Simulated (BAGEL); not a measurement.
**PBE0/cc-pVDZ (density fitting with cc-pvqz-jkfit) run of CH7NOSi (SMILES CO[SiH2]N)**

Aim: the energy change on altering one bond length of CH7NOSi at PBE0/cc-pVDZ (density fitting with cc-pvqz-jkfit), from 2 runs. 

The results are computed with BAGEL 1.2.2.

2 further runs of the same task are left out: 2 that didn't finish.

**1. The molecule**

CH7NOSi has 11 atoms, charge 0, and is taken as a singlet. SMILES: `CO[SiH2]N`. The shape is that of a PBE0-D4/def2-TZVP optimisation. This is one conformer, not always the lowest.

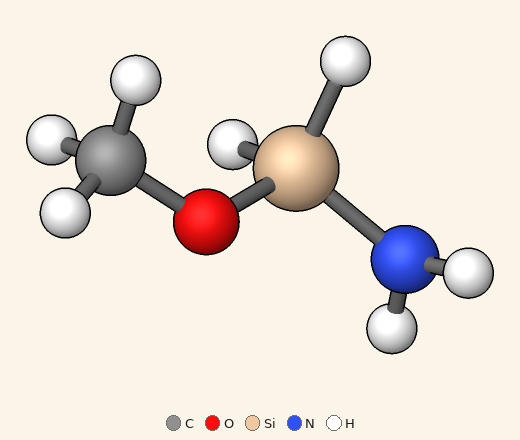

The structure, seen from a chosen angle (carbon grey, oxygen red, silicon light orange, nitrogen blue, hydrogen white).

**2. A single-point energy at PBE0/cc-pVDZ (density fitting with cc-pvqz-jkfit)**

The input, dft.json:

```json
{ "bagel" : [

{
  "title" : "molecule",
  "basis" : "cc-pvdz.json",
  "df_basis" : "cc-pvqz-jkfit",
  "angstrom" : "true",
  "geometry" : [
    { "atom" : "C", "xyz" : [   -0.655300,    1.711900,    0.500200 ] },
    { "atom" : "O", "xyz" : [   -0.610600,    0.508700,   -0.227100 ] },
    { "atom" : "Si", "xyz" : [    0.533800,   -0.642700,    0.054300 ] },
    { "atom" : "N", "xyz" : [    0.344700,   -2.006900,   -0.943700 ] },
    { "atom" : "H", "xyz" : [    0.258400,    2.302900,    0.362300 ] },
    { "atom" : "H", "xyz" : [   -1.501500,    2.301200,    0.142400 ] },
    { "atom" : "H", "xyz" : [   -0.790700,    1.531800,    1.573800 ] },
    { "atom" : "H", "xyz" : [    0.421900,   -1.079900,    1.472300 ] },
    { "atom" : "H", "xyz" : [    1.874600,   -0.055000,   -0.212100 ] },
    { "atom" : "H", "xyz" : [   -0.403400,   -2.661100,   -0.783300 ] },
    { "atom" : "H", "xyz" : [    0.593600,   -1.968000,   -1.918400 ] }
  ]
},
{ "title" : "ks", "xc_func" : "pbe0" },
{ "title" : "print", "file" : "orbitals.molden", "orbitals" : "true" }

]}
```

The basis set cc-pVDZ is read from a file made from the Basis Set Exchange's data (not shown).

Command:

```
$ BAGEL_NUM_THREADS=1 BAGEL dft.json > dft.out
```

The log of the run:

```text
* using 1 threads per process

  ===============================================================
  ===============================================================

  *** Geometry ***

  { "atom" : "C", "xyz" : [     -1.238338,      3.235022,      0.945241 ] },
  { "atom" : "O", "xyz" : [     -1.153867,      0.961304,     -0.429157 ] },
  { "atom" : "Si", "xyz" : [      1.008736,     -1.214527,      0.102612 ] },
  { "atom" : "N", "xyz" : [      0.651389,     -3.792491,     -1.783335 ] },
  { "atom" : "H", "xyz" : [      0.488305,      4.351850,      0.684648 ] },
  { "atom" : "H", "xyz" : [     -2.837424,      4.348638,      0.269097 ] },
  { "atom" : "H", "xyz" : [     -1.494206,      2.894682,      2.974051 ] },
  { "atom" : "H", "xyz" : [      0.797275,     -2.040715,      2.782244 ] },
  { "atom" : "H", "xyz" : [      3.542481,     -0.103935,     -0.400811 ] },
  { "atom" : "H", "xyz" : [     -0.762316,     -5.028750,     -1.480222 ] },
  { "atom" : "H", "xyz" : [      1.121741,     -3.718981,     -3.625251 ] },

  Number of auxiliary basis functions:      823

  Since a DF basis is specified, we compute 2- and 3-index integrals:
    o Being stored without compression. Storage requirement is 0.059 GB

  Number of basis functions:       95
  Number of electrons      :       42

    * METHOD: MOLECULE                             0.88

  *** Kohn-Sham DFT ***

    * Removing 20271 points whose weight is below 1.00e-10
    * Grid points: 143695

  === Nuclear Repulsion ===
   180.9155862652

       - DIIS with orbital gradients will be used.

  === KS iteration (pbe0 / cc-pvdz.json) ===
      0       -428.98788889          0.10004138           0.67
      1       -380.28438808          0.15884799           0.66
      2       -411.67537467          0.17227065           0.65
      3       -439.73129783          0.11299649           0.65
      4       -454.30809936          0.06880573           0.65
      5       -460.41029694          0.04032099           0.64
      6       -461.36438833          0.01312017           0.66
      7       -461.41023360          0.01129768           0.66
      8       -461.49893596          0.00404329           0.66
      9       -461.51086463          0.00074933           0.65
     10       -461.51128959          0.00026353           0.65
     11       -461.51133618          0.00003302           0.65
     12       -461.51133673          0.00001658           0.65
     13       -461.51133693          0.00000172           0.66
     14       -461.51133693          0.00000123           0.66
     15       -461.51133693          0.00000027           0.66
     16       -461.51133693          0.00000005           0.65
     17       -461.51133693          0.00000002           0.65
     18       -461.51133693          0.00000000           0.65
    * SCF iteration converged.

    * Permanent dipole moment:
           (    0.145991,     0.032463,     0.139402) a.u.

    * METHOD: KS                                  13.45

    * METHOD: PRINT                                0.02

  ===============================================================
```

It took 15 s on 1 thread of Arm Neoverse V1, shared host; peak memory 0.63 GiB.

**3. The distorted shape**

The input, calc.json:

```json
{ "bagel" : [

{
  "title" : "molecule",
  "basis" : "cc-pvdz.json",
  "df_basis" : "cc-pvqz-jkfit",
  "angstrom" : true,
  "geometry" : [
    { "atom" : "C", "xyz" : [   -0.779751,    1.692450,    0.987555 ] },
    { "atom" : "O", "xyz" : [   -0.735051,    0.489250,    0.260255 ] },
    { "atom" : "Si", "xyz" : [    0.409349,   -0.662150,    0.541655 ] },
    { "atom" : "N", "xyz" : [    0.220249,   -2.026350,   -0.456345 ] },
    { "atom" : "H", "xyz" : [    0.133949,    2.283450,    0.849655 ] },
    { "atom" : "H", "xyz" : [   -1.625951,    2.281750,    0.629755 ] },
    { "atom" : "H", "xyz" : [   -0.915151,    1.512350,    2.061155 ] },
    { "atom" : "H", "xyz" : [    0.297449,   -1.099350,    1.959655 ] },
    { "atom" : "H", "xyz" : [    1.750149,   -0.074450,    0.275255 ] },
    { "atom" : "H", "xyz" : [   -0.527851,   -2.680550,   -0.295945 ] },
    { "atom" : "H", "xyz" : [    0.593600,   -1.968000,   -1.918400 ] }
  ]
},
{
  "title" : "ks",
  "xc_func" : "pbe0"
},
{
  "title" : "print",
  "file" : "orbitals.molden",
  "orbitals" : true
}

]}
```

The basis set cc-pVDZ is read from a file made from the Basis Set Exchange's data (not shown).

Command:

```
$ BAGEL_NUM_THREADS=1 BAGEL calc.json > calc.out
```

The log of the run:

```text
* using 1 threads per process

  ===============================================================
  ===============================================================

  *** Geometry ***

  { "atom" : "C", "xyz" : [     -1.473516,      3.198267,      1.866208 ] },
  { "atom" : "O", "xyz" : [     -1.389045,      0.924549,      0.491811 ] },
  { "atom" : "Si", "xyz" : [      0.773557,     -1.251282,      1.023580 ] },
  { "atom" : "N", "xyz" : [      0.416210,     -3.829247,     -0.862367 ] },
  { "atom" : "H", "xyz" : [      0.253127,      4.315095,      1.605615 ] },
  { "atom" : "H", "xyz" : [     -3.072602,      4.311883,      1.190064 ] },
  { "atom" : "H", "xyz" : [     -1.729385,      2.857927,      3.895018 ] },
  { "atom" : "H", "xyz" : [      0.562097,     -2.077470,      3.703211 ] },
  { "atom" : "H", "xyz" : [      3.307302,     -0.140690,      0.520157 ] },
  { "atom" : "H", "xyz" : [     -0.997494,     -5.065505,     -0.559255 ] },
  { "atom" : "H", "xyz" : [      1.121741,     -3.718981,     -3.625251 ] },

  Number of auxiliary basis functions:      823

  Since a DF basis is specified, we compute 2- and 3-index integrals:
    o Being stored without compression. Storage requirement is 0.059 GB

  Number of basis functions:       95
  Number of electrons      :       42

    * METHOD: MOLECULE                             0.86

  *** Kohn-Sham DFT ***

    * Removing 19678 points whose weight is below 1.00e-10
    * Grid points: 144288

  === Nuclear Repulsion ===
   178.9544384219

       - DIIS with orbital gradients will be used.

  === KS iteration (pbe0 / cc-pvdz.json) ===
      0       -428.83189472          0.09899994           0.68
      1       -381.34759051          0.15879370           0.66
      2       -420.65311843          0.15675055           0.66
      3       -444.14790116          0.09142651           0.64
      4       -453.20754413          0.06766857           0.65
      5       -459.45392991          0.04996436           0.65
      6       -461.29682041          0.01298465           0.65
      7       -461.29420686          0.01315090           0.65
      8       -461.39598873          0.00604428           0.64
      9       -461.41978182          0.00264258           0.66
     10       -461.42436955          0.00074222           0.66
     11       -461.42474561          0.00031444           0.66
     12       -461.42482066          0.00005451           0.65
     13       -461.42482228          0.00002015           0.65
     14       -461.42482257          0.00000436           0.66
     15       -461.42482258          0.00000116           0.65
     16       -461.42482258          0.00000049           0.65
     17       -461.42482258          0.00000018           0.65
     18       -461.42482258          0.00000009           0.66
     19       -461.42482258          0.00000002           0.66
     20       -461.42482258          0.00000001           0.66
    * SCF iteration converged.

    * Permanent dipole moment:
           (    0.126229,     0.013107,     0.181711) a.u.

    * METHOD: KS                                  14.80

    * METHOD: PRINT                                0.02

  ===============================================================
```

It took 16 s on 1 thread of Arm Neoverse V1, shared host; peak memory 0.63 GiB.

**4. What came out**

Level: PBE0/cc-pVDZ (density fitting with cc-pvqz-jkfit).

| quantity | value |
| --- | --- |
| first shape: total energy | -461.51134 Eh |
| first shape: dipole moment | 0.52 D |
| first shape: HOMO energy | -7.52 eV |
| first shape: LUMO energy | 1.51 eV |
| first shape: HOMO–LUMO gap | 9.03 eV |
| distorted shape: total energy | -461.42482 Eh |
| distorted shape: dipole moment | 0.56 D |
| distorted shape: HOMO energy | -7.35 eV |
| distorted shape: LUMO energy | -1.20 eV |
| distorted shape: HOMO–LUMO gap | 6.15 eV |
| energy change with the N4–H11 bond stretched from 1.007 to 1.510 Å | 2.354 eV |

In words: With the N4–H11 bond stretched from 1.007 to 1.510 Å the energy rises by 2.35 eV (54 kcal/mol). The first shape isn't relaxed at this level, so the change isn't measured from a minimum.
